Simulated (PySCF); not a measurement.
# C6H10O2Si2: what the fields show

```yaml
atoms:
  - { symbol: C, position_ang: [3.0000, -0.0643, -0.0513] }
  - { symbol: C, position_ang: [2.2098, 1.2141, 0.0375] }
  - { symbol: O, position_ang: [2.7285, 2.3024, -0.0646] }
  - { symbol: Si, position_ang: [0.2983, 1.0907, 0.3080] }
  - { symbol: C, position_ang: [-0.0684, -0.4373, 1.3566] }
  - { symbol: C, position_ang: [-1.0135, -1.2572, 0.9036] }
  - { symbol: C, position_ang: [-1.8660, -0.8995, -0.2637] }
  - { symbol: C, position_ang: [-2.7829, 0.1915, 0.0884] }
  - { symbol: O, position_ang: [-2.4338, 1.2007, 0.6605] }
  - { symbol: Si, position_ang: [-0.7439, 0.1029, -1.5325] }
  - { symbol: H, position_ang: [4.0494, 0.1321, -0.2596] }
  - { symbol: H, position_ang: [2.5755, -0.6945, -0.8300] }
  - { symbol: H, position_ang: [2.9072, -0.5955, 0.8935] }
  - { symbol: H, position_ang: [-0.0855, 2.4075, 0.8065] }
  - { symbol: H, position_ang: [0.4518, -0.6783, 2.2726] }
  - { symbol: H, position_ang: [-1.2665, -2.1815, 1.4092] }
  - { symbol: H, position_ang: [-2.3907, -1.7545, -0.6821] }
  - { symbol: H, position_ang: [-3.8250, 0.0789, -0.2594] }
  - { symbol: H, position_ang: [-1.6384, 0.8078, -2.4555] }
  - { symbol: H, position_ang: [-0.1112, -0.9552, -2.3408] }
```

Geometry: GFN2-xTB.

Level of theory: PySCF, PBE0/pcSseg-1, SCF density, gas phase, non-relativistic.

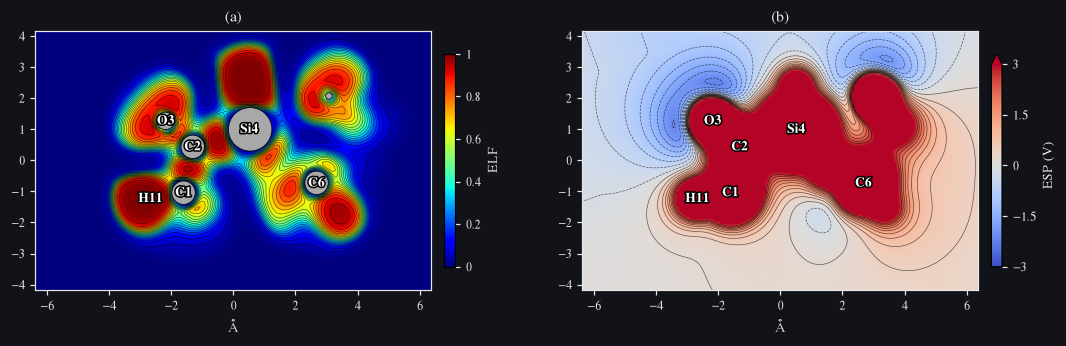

Figure 1. (a) electron localisation function; (b) molecular electrostatic potential on the plane of atoms C2, C1 and H11. Grey discs cover the atomic cores in the ELF map.

Q: Interpret the plot.

A: The section cuts through C, O, Si and H sites. C–O (1.21 Å): the ELF peaks at about 0.85 between the atoms (a short, multiple covalent bond). C–H (1.09 Å): the ELF climbs to about 1 towards the hydrogen, as it does in any bond to H (a covalent bond by its length). C–Si (1.93 Å): the ELF peaks at about 1 between the atoms, as expected for a covalent bond. The ELF also peaks beside O3 and O9, away from the bonds: lone-pair regions. In this plane, outside the dense part of the molecule, the potential is most negative (−2.2 V) near O3.

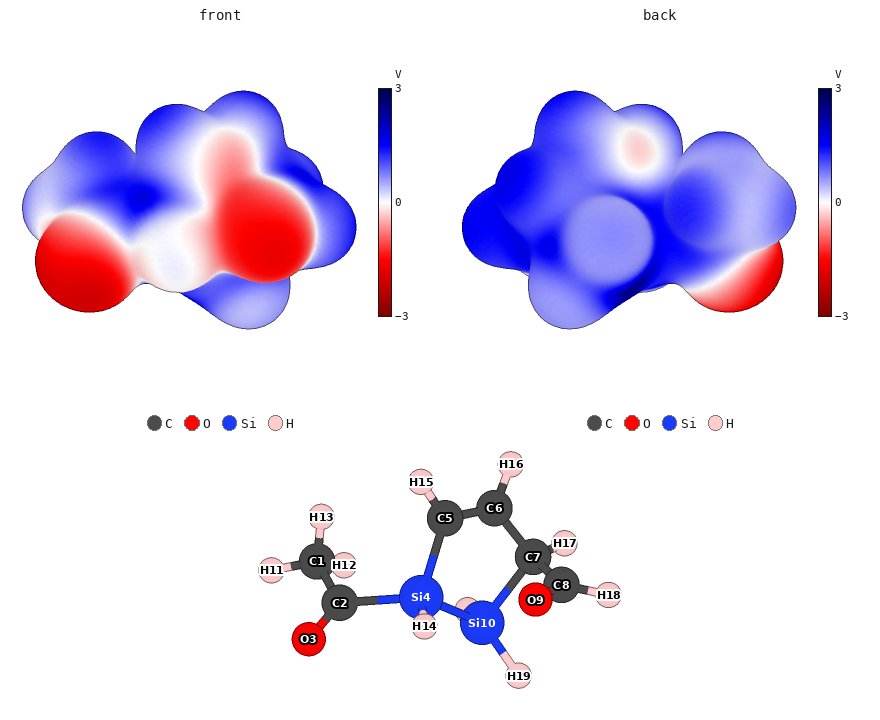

Figure 2. The electrostatic potential painted on the density surface at 0.004 e/bohr³, seen from the front and from behind; red is negative and blue positive. The bare structure is drawn below in the same view.

Q: Describe the electrostatic potential map.

A: The most negative region (about −2.0 V, or −46 kcal/mol for a unit charge) lies over O3, the most positive (about +2.2 V, or +51 kcal/mol for a unit charge) over Si10. O3 is a likely acceptor of a hydrogen bond.

The PBE0/pcSseg-1 NMR shielding run behind this (20 atoms in its input) took 65 s of wall time on one thread of Arm Neoverse V2, with a peak memory of 1 GiB. The host was shared, so the time is rough.
